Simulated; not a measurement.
## TaH₃Cl₃O₂F: geometry relaxation (part 1 of 2)

- system: TaH₃Cl₃O₂F
- method: RKS LDA/def2-SVP

The input holds or restrains some coordinates. It belongs to a series of runs on one base structure; here: pulled along the bonds that form and break, towards end B.

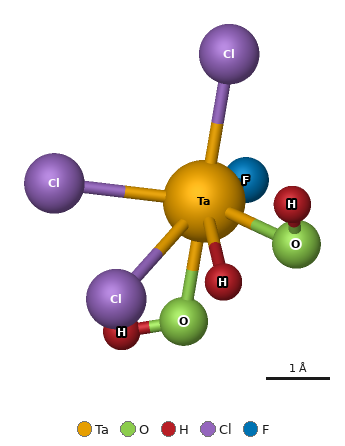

The input geometry (ball-and-stick view, seen at a tilt). Sticks mark near contacts. Bond lengths as drawn: Cl–Ta 2.47 to 2.77 Å, F–Ta 1.93 Å, H–O 1.01 Å, H–Ta 2.51 Å and O–Ta 2.02 to 2.37 Å.

## Key numbers

| quantity | value |
| --- | --- |
| outcome | converged under the restraints of the input |
| total energy | −45800.2135 eV |
| mean-field energy | −45800.2135 eV |
| largest force (length of the vector) at the end, held atoms and coordinates included | 1.399 eV/Å |
| hardware | 4 threads of Arm Neoverse V1, 24 GiB of memory available, shared host |
| wall time | 39 s (CPU time 2.4 min) |
| peak memory | 0.21 GiB |

## Input
```yaml
crystal:
  periodic: [false, false, false]
  atoms:
    - { symbol: Ta, position_ang: [0.0, 0.0, 0.0] }
    - { symbol: O, position_ang: [2.37, 0.0, 0.0] }
    - { symbol: H, position_ang: [2.7071, -0.5308, 0.7903] }
    - { symbol: Cl, position_ang: [0.0, 0.0, 2.47] }
    - { symbol: O, position_ang: [0.0, 0.0, -2.02] }
    - { symbol: H, position_ang: [-0.6343, -0.71, -2.3571] }
    - { symbol: F, position_ang: [-0.965, 1.6714, 0.0] }
    - { symbol: Cl, position_ang: [-1.235, -2.139, 0.0] }
    - { symbol: Cl, position_ang: [0.8734, -2.2878, -1.2946] }
    - { symbol: H, position_ang: [2.1134, -1.1827, -0.6692] }
basis:
  gaussian: { orbitals: def2-SVP }
hamiltonian:
  xc: lda
relax:
  f_tol: 0.15
  max_steps: 25
  restrain:
    - { distance: [0, 8], at: 2.47, k: 30.0 }
    - { distance: [9, 1], at: 1.01, k: 30.0 }
    - { distance: [0, 1], at: 3.22, k: 30.0 }
    - { distance: [9, 8], at: 2.57, k: 30.0 }
output:
  orbitals: {}
```

Launched with:
```bash
dft run input.yaml --threads 4 --pin off --max-ram 5120MiB --backend cpu --events-out ev --progress --plain --runs-dir out
```

## What the program printed
```
The last accepted step is kept in [file] (removed where the run ends without a failure and the disk answers)
Engine: dft, aarch64-unknown-linux-gnu
Functional definition: SPW92
  exchange = slater_x
  correlation = pw_c
1497 factors; their error is unknown
mean field evaluation 1: about -45780.9083 eV, gradient 8.7e1 eV
mean field evaluation 2: about -45386.5201 eV, gradient 3.5e2 eV
mean field evaluation 4: about -45766.6467 eV, gradient 1.1e2 eV
mean field evaluation 8: about -45796.1819 eV, gradient 3.7e0 eV
mean field evaluation 16: about -45796.1425 eV, gradient 4.3e-2 eV
mean field -45796.14253742 eV, -1682.9771965097 hartree, gradient 5.4e-5 eV, S^2 0.000000; 1 other end points of the search recorded, 0 dependent functions left out
the calculation of the forces begins
reference -45796.14259720 eV, -1682.9771987067 hartree; 46, 46 occupied and 97, 97 virtual orbitals, 1497 factors
relax step   1: F+E_penalty+E_count = -45796.14253742 eV  Δ(F+E_penalty+E_count) = +0.000e0 eV  max|allowed force component| = 4.592e0 eV/Å  E_restraint = 23.75815415 eV  max|allowed force component, restraints' pulls added| = 2.547e1 eV/Å  Δτ_max = 0.0000 Å  (55 SCF iters, accepted)
  distance Ta 0 - Cl 8 = 2.7700 Å
  distance H 9 - O 1 = 1.3829 Å
  distance Ta 0 - O 1 = 2.3700 Å
  distance H 9 - Cl 8 = 1.7748 Å
these checks for a lower state are left out or cut short: starts, cluster_reference, orbital_swaps, neighbouring_geometries, increment
1497 factors; their error is unknown
mean field evaluation 32: about -45796.3576 eV, gradient 9.9e-1 eV
mean field -45796.28314588 eV, -1682.9823637756 hartree, gradient 1.7e-5 eV, S^2 0.000000; 0 other end points of the search recorded, 0 dependent functions left out
[... from here on the field's lines of each further geometry are left out, up to the last ...]
relax step   2: F+E_penalty+E_count = -45796.28314588 eV  Δ(F+E_penalty+E_count) = -1.406e-1 eV  max|allowed force component| = 3.954e0 eV/Å  E_restraint = 10.28130672 eV  max|allowed force component, restraints' pulls added| = 1.646e1 eV/Å  Δτ_max = 0.1925 Å  (44 SCF iters, accepted)
relax step   3: F+E_penalty+E_count = -45796.49474603 eV  Δ(F+E_penalty+E_count) = -2.116e-1 eV  max|allowed force component| = 3.688e0 eV/Å  E_restraint = 2.98973825 eV  max|allowed force component, restraints' pulls added| = 7.670e0 eV/Å  Δτ_max = 0.1948 Å  (43 SCF iters, accepted)
relax step   4: F+E_penalty+E_count = -45797.30737761 eV  Δ(F+E_penalty+E_count) = -8.126e-1 eV  max|allowed force component| = 3.194e0 eV/Å  E_restraint = 0.50258322 eV  max|allowed force component, restraints' pulls added| = 3.194e0 eV/Å  Δτ_max = 0.1969 Å  (44 SCF iters, accepted)
relax step   5: F+E_penalty+E_count = -45798.21053272 eV  Δ(F+E_penalty+E_count) = -9.032e-1 eV  max|allowed force component| = 1.924e0 eV/Å  E_restraint = 0.09464402 eV  max|allowed force component, restraints' pulls added| = 1.924e0 eV/Å  Δτ_max = 0.1949 Å  (38 SCF iters, accepted)
relax step   6: F+E_penalty+E_count = -45798.91076834 eV  Δ(F+E_penalty+E_count) = -7.002e-1 eV  max|allowed force component| = 1.070e0 eV/Å  E_restraint = 0.02214163 eV  max|allowed force component, restraints' pulls added| = 1.042e0 eV/Å  Δτ_max = 0.1948 Å  (38 SCF iters, accepted)
relax step   7: F+E_penalty+E_count = -45799.39389713 eV  Δ(F+E_penalty+E_count) = -4.831e-1 eV  max|allowed force component| = 1.174e0 eV/Å  E_restraint = 0.01392813 eV  max|allowed force component, restraints' pulls added| = 1.174e0 eV/Å  Δτ_max = 0.1997 Å  (37 SCF iters, accepted)
relax step   8: F+E_penalty+E_count = -45799.70194993 eV  Δ(F+E_penalty+E_count) = -3.081e-1 eV  max|allowed force component| = 1.269e0 eV/Å  E_restraint = 0.01288425 eV  max|allowed force component, restraints' pulls added| = 1.269e0 eV/Å  Δτ_max = 0.1954 Å  (36 SCF iters, accepted)
relax step   9: F+E_penalty+E_count = -45799.93171742 eV  Δ(F+E_penalty+E_count) = -2.298e-1 eV  max|allowed force component| = 8.997e-1 eV/Å  E_restraint = 0.01691077 eV  max|allowed force component, restraints' pulls added| = 7.383e-1 eV/Å  Δτ_max = 0.2000 Å  (37 SCF iters, accepted)
relax step  10: F+E_penalty+E_count = -45800.06414639 eV  Δ(F+E_penalty+E_count) = -1.324e-1 eV  max|allowed force component| = 7.873e-1 eV/Å  E_restraint = 0.01930822 eV  max|allowed force component, restraints' pulls added| = 3.769e-1 eV/Å  Δτ_max = 0.2000 Å  (36 SCF iters, accepted)
relax step  11: F+E_penalty+E_count = -45800.10855851 eV  Δ(F+E_penalty+E_count) = -4.441e-2 eV  max|allowed force component| = 1.215e0 eV/Å  E_restraint = 0.01938667 eV  max|allowed force component, restraints' pulls added| = 9.532e-1 eV/Å  Δτ_max = 0.2000 Å  (36 SCF iters, accepted)
relax step  12: F+E_penalty+E_count = -45800.15205083 eV  Δ(F+E_penalty+E_count) = -4.349e-2 eV  max|allowed force component| = 1.136e0 eV/Å  E_restraint = 0.02431655 eV  max|allowed force component, restraints' pulls added| = 4.956e-1 eV/Å  Δτ_max = 0.1995 Å  (36 SCF iters, accepted)
relax step  13: F+E_penalty+E_count = -45800.17103974 eV  Δ(F+E_penalty+E_count) = -1.899e-2 eV  max|allowed force component| = 8.612e-1 eV/Å  E_restraint = 0.02251760 eV  max|allowed force component, restraints' pulls added| = 3.392e-1 eV/Å  Δτ_max = 0.2000 Å  (36 SCF iters, accepted)
relax step  14: F+E_penalty+E_count = -45800.17631805 eV  Δ(F+E_penalty+E_count) = -5.278e-3 eV  max|allowed force component| = 1.180e0 eV/Å  E_restraint = 0.02322560 eV  max|allowed force component, restraints' pulls added| = 6.541e-1 eV/Å  Δτ_max = 0.1999 Å  (38 SCF iters, accepted)
relax step  15: F+E_penalty+E_count = -45800.19451030 eV  Δ(F+E_penalty+E_count) = -1.819e-2 eV  max|allowed force component| = 1.125e0 eV/Å  E_restraint = 0.02600171 eV  max|allowed force component, restraints' pulls added| = 1.215e-1 eV/Å  Δτ_max = 0.1085 Å  (31 SCF iters, accepted)
relax step  16: F+E_penalty+E_count = -45800.02098586 eV  Δ(F+E_penalty+E_count) = +1.735e-1 eV  max|allowed force component| = 1.959e0 eV/Å  E_restraint = 0.02321822 eV  max|allowed force component, restraints' pulls added| = 1.959e0 eV/Å  Δτ_max = 0.1956 Å  (36 SCF iters, rejected (line search))
relax step  17: F+E_penalty+E_count = -45800.18998819 eV  Δ(F+E_penalty+E_count) = +4.522e-3 eV  max|allowed force component| = 1.095e0 eV/Å  E_restraint = 0.02539097 eV  max|allowed force component, restraints' pulls added| = 6.597e-1 eV/Å  Δτ_max = 0.0952 Å  (31 SCF iters, rejected (line search))
relax step  18: F+E_penalty+E_count = -45800.19789416 eV  Δ(F+E_penalty+E_count) = -3.384e-3 eV  max|allowed force component| = 1.125e0 eV/Å  E_restraint = 0.02624997 eV  max|allowed force component, restraints' pulls added| = 2.071e-1 eV/Å  Δτ_max = 0.0464 Å  (32 SCF iters, accepted)
relax step  19: F+E_penalty+E_count = -45800.20347785 eV  Δ(F+E_penalty+E_count) = -5.584e-3 eV  max|allowed force component| = 1.156e0 eV/Å  E_restraint = 0.02618512 eV  max|allowed force component, restraints' pulls added| = 1.241e-1 eV/Å  Δτ_max = 0.1000 Å  (30 SCF iters, accepted)
relax step  20: F+E_penalty+E_count = -45800.20001412 eV  Δ(F+E_penalty+E_count) = +3.464e-3 eV  max|allowed force component| = 1.199e0 eV/Å  E_restraint = 0.02433590 eV  max|allowed force component, restraints' pulls added| = 5.369e-1 eV/Å  Δτ_max = 0.1463 Å  (30 SCF iters, rejected (line search))
relax step  21: F+E_penalty+E_count = -45800.20724331 eV  Δ(F+E_penalty+E_count) = -3.765e-3 eV  max|allowed force component| = 1.122e0 eV/Å  E_restraint = 0.02672701 eV  max|allowed force component, restraints' pulls added| = 1.941e-1 eV/Å  Δτ_max = 0.0725 Å  (32 SCF iters, accepted)
relax step  22: F+E_penalty+E_count = -45800.20907874 eV  Δ(F+E_penalty+E_count) = -1.835e-3 eV  max|allowed force component| = 1.307e0 eV/Å  E_restraint = 0.02669515 eV  max|allowed force component, restraints' pulls added| = 1.905e-1 eV/Å  Δτ_max = 0.0747 Å  (31 SCF iters, accepted)
the calculation of the forces begins
reference -45800.21347974 eV, -1683.1268008806 hartree; 46, 46 occupied and 97, 97 virtual orbitals, 1497 factors
relax step  23: F+E_penalty+E_count = -45800.21341715 eV  Δ(F+E_penalty+E_count) = -4.338e-3 eV  max|allowed force component| = 1.137e0 eV/Å  E_restraint = 0.02682179 eV  max|allowed force component, restraints' pulls added| = 1.095e-1 eV/Å  Δτ_max = 0.0599 Å  (32 SCF iters, accepted)
```

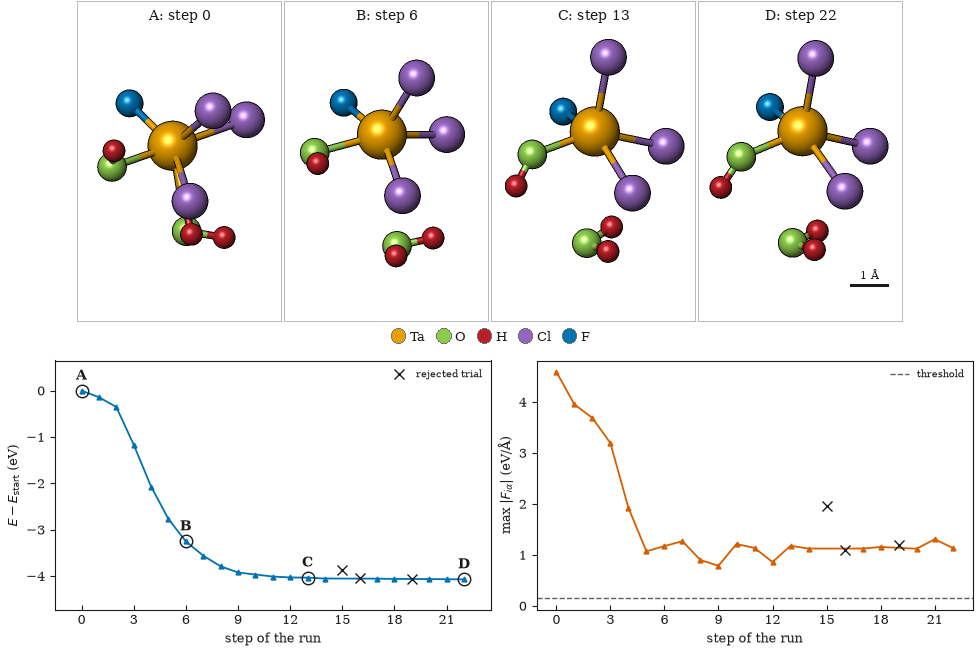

Frames of the restrained relaxation (ball-and-stick view, seen at a tilt) above the curves, on which the letters mark them (the first geometry is step 0 here and step 1 in the log).

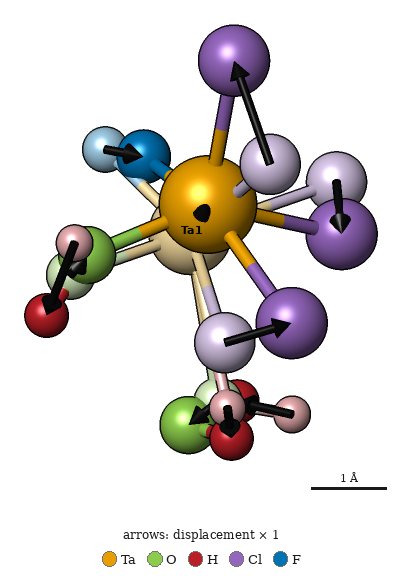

Start (faint) and end (solid) with the displacements as black arrows, at true length (ball-and-stick view, seen at a tilt). The two geometries are laid on each other by the best rigid fit. Over 22 geometry steps the energy falls by 4.071 eV. Largest force component: 4.6 eV/Å at the start, 1.1 eV/Å at the end. The line search rejected the trial steps at points 15, 16, 19 (counted from 0) and went back. The atom that moves furthest after the best rigid fit is Cl8 (1.48 Å). Largest moves by element: Cl 1.48 Å, H 1.30 Å, Ta 0.85 Å, F 0.59 Å, O 0.52 Å. Among the contacts that change: Ta1–O2 2.370 → 3.199 Å, Ta1–H10 2.513 → 3.172 Å, O2–H10 1.383 → 0.994 Å, Ta1–Cl9 2.770 → 2.437 Å. New bonds form: O2–H10 (1.38 → 0.99 Å). Bonds break: Ta1–O2 (2.37 → 3.20 Å). Among the angles that change: Cl8–Ta1–Cl9 56.1° → 100.6°, Cl4–Ta1–O5 180.0° → 144.1°, Cl4–Ta1–Cl9 117.9° → 84.8°. (Atoms are counted from 1 in the order of the input.)

```
  distance Ta 0 - Cl 8 = 2.4371 Å
  distance H 9 - O 1 = 0.9941 Å
  distance Ta 0 - O 1 = 3.1988 Å
  distance H 9 - Cl 8 = 2.5683 Å
1497 factors; their error is unknown
mean field -45800.21341715 eV, -1683.1267985808 hartree, gradient 2.6e-5 eV, S^2 0.000000; 1 other end points of the search recorded, 0 dependent functions left out
the calculation of the forces begins
reference -45800.21347974 eV, -1683.1268008806 hartree; 46, 46 occupied and 97, 97 virtual orbitals, 1497 factors
Total energy: -45800.21347974 eV, -1683.1268008806 hartree
Atom 0 at    -0.516246    -0.655719    -0.094689 Å, force     1.137486    -0.782642    -0.225017 eV/Å
Atom 1 at     2.578006     0.063872    -0.468614 Å, force    -0.625518    -0.607784     0.014002 eV/Å
Atom 2 at     2.561027     0.233987     0.497424 Å, force    -0.008199     0.002806     0.009186 eV/Å
Atom 3 at     0.522226    -0.655057     1.987463 Å, force    -0.002068     0.032342     0.036351 eV/Å
Atom 4 at    -0.285542    -0.249650    -1.890730 Å, force     0.109549     0.058953    -0.098336 eV/Å
Atom 5 at     0.429410     0.051279    -2.488544 Å, force    -0.070647    -0.019178     0.076403 eV/Å
Atom 6 at    -0.833029     1.152889     0.258951 Å, force    -0.020823     0.045069     0.011094 eV/Å
Atom 7 at    -2.598443    -1.493341     0.106298 Å, force    -0.002917     0.024843     0.014175 eV/Å
Atom 8 at     0.755532    -2.698393    -0.481443 Å, force    -0.456999     0.828324     0.130724 eV/Å
Atom 9 at     2.616659    -0.928768    -0.506715 Å, force    -0.059864     0.417269     0.031419 eV/Å
Dipole moment:     0.139101     0.065541    -0.249677 e Å
```

## Trajectory as extended XYZ (Å, eV, eV/Å), 22 of the 23 frames kept, from step=1 to step=23
```
10
Properties=species:S:1:pos:R:3:forces:R:3 step=1 energy=-45796.14254
Ta    0.0000    0.0000    0.0000    0.3066  -1.6547  -1.8205
O     2.3700    0.0000    0.0000   -2.7129  -2.8647  -0.3108
H     2.7071   -0.5308    0.7903   -0.3903   0.9512  -0.4643
Cl    0.0000    0.0000    2.4700    0.2260  -0.0875  -1.9060
O     0.0000    0.0000   -2.0200   -1.7199   0.8555   2.5696
H    -0.6343   -0.7100   -2.3571    1.1336   0.7063   0.0377
F    -0.9650    1.6714    0.0000    1.1485  -1.7998   0.0610
Cl   -1.2350   -2.1390    0.0000   -2.2171   2.7412   1.9212
Cl    0.8734   -2.2878   -1.2946    4.5921   0.1068   0.0105
H     2.1134   -1.1827   -0.6692   -0.3667   1.0457  -0.0984
10
Properties=species:S:1:pos:R:3:forces:R:3 step=2 energy=-45796.28315
Ta   -0.1426   -0.0854   -0.0467    0.7420  -1.0470  -0.5656
O     2.5131   -0.0419   -0.0330   -2.9278  -3.3939  -1.3434
H     2.7108   -0.5325    0.8021    0.0937   0.5314   0.2946
Cl    0.0017   -0.0017    2.4453    0.3223  -0.1328  -1.9536
O    -0.0199    0.0116   -2.0009   -1.7091   1.1703   1.6886
H    -0.6239   -0.7046   -2.3599    1.0706   0.3602  -0.1538
F    -0.9559    1.6536    0.0001    0.6560  -1.5747  -0.0579
Cl   -1.2698   -2.1164    0.0231   -2.7267   2.1678   1.8632
Cl    0.7854   -2.3146   -1.3110    3.9540  -0.3765  -0.3442
H     2.2307   -1.0469   -0.5997    0.5250   2.2951   0.5720
10
Properties=species:S:1:pos:R:3:forces:R:3 step=3 energy=-45796.49475
Ta   -0.2653   -0.1781   -0.0886    1.5933   1.0424   0.3977
O     2.6372   -0.0820   -0.0571   -1.8535  -0.9856   0.1579
H     2.7176   -0.5291    0.8165    0.2421   0.5579   0.4388
Cl    0.0093   -0.0049    2.4100    0.3568  -0.2331  -2.0316
O    -0.0502    0.0363   -1.9842   -1.5764   1.2020   0.8480
H    -0.6049   -0.7030   -2.3661    1.0246   0.1941  -0.2919
F    -0.9489    1.6241   -0.0027    0.3701  -1.6832  -0.0832
Cl   -1.3277   -2.0911    0.0544   -3.6878   0.4010   1.8327
Cl    0.6989   -2.3337   -1.3225    3.3537  -0.5592  -0.4368
H     2.3637   -0.9176   -0.5403    0.1770   0.0636  -0.8315
10
Properties=species:S:1:pos:R:3:forces:R:3 step=4 energy=-45797.30738
Ta   -0.3249   -0.2595   -0.1197    1.5993   0.6877   0.5621
O     2.7661   -0.0736   -0.0336   -1.2766  -0.0037   0.8038
H     2.7336   -0.5083    0.8518    0.2384   0.4891   0.1909
Cl    0.0354   -0.0231    2.3043    0.4303  -0.2760  -1.5940
O    -0.1277    0.1093   -1.9712   -1.3776   0.4663   0.0419
H    -0.5496   -0.7033   -2.3919    1.0905   0.5287  -0.1664
F    -0.9470    1.5484   -0.0047    0.1079  -1.3608  -0.0644
Cl   -1.5098   -2.0912    0.1294   -3.1940   0.1696   1.4114
Cl    0.6484   -2.3245   -1.2945    2.4497   0.0967  -0.0277
H     2.5050   -0.8531   -0.5505   -0.0679  -0.7978  -1.1573
10
Properties=species:S:1:pos:R:3:forces:R:3 step=5 energy=-45798.21053
Ta   -0.3395   -0.3193   -0.1322    1.0875   0.0640   0.3888
O     2.8128   -0.0530   -0.0031   -1.3260  -0.7091  -0.0171
H     2.7467   -0.4956    0.8738    0.1742   0.3221   0.1483
Cl    0.0726   -0.0437    2.2161    0.5307  -0.2804  -1.0012
O    -0.1977    0.1576   -1.9649   -1.1156  -0.1999  -0.2623
H    -0.4889   -0.6964   -2.4199    0.9232   0.7947  -0.0625
F    -0.9495    1.4752   -0.0052   -0.0269  -0.9667  -0.0125
Cl   -1.6884   -2.0670    0.2035   -1.9245   0.4958   0.6490
Cl    0.6667   -2.3047   -1.2702    1.4841   0.3487   0.4328
H     2.5949   -0.8320   -0.5785    0.1932   0.1308  -0.2634
```
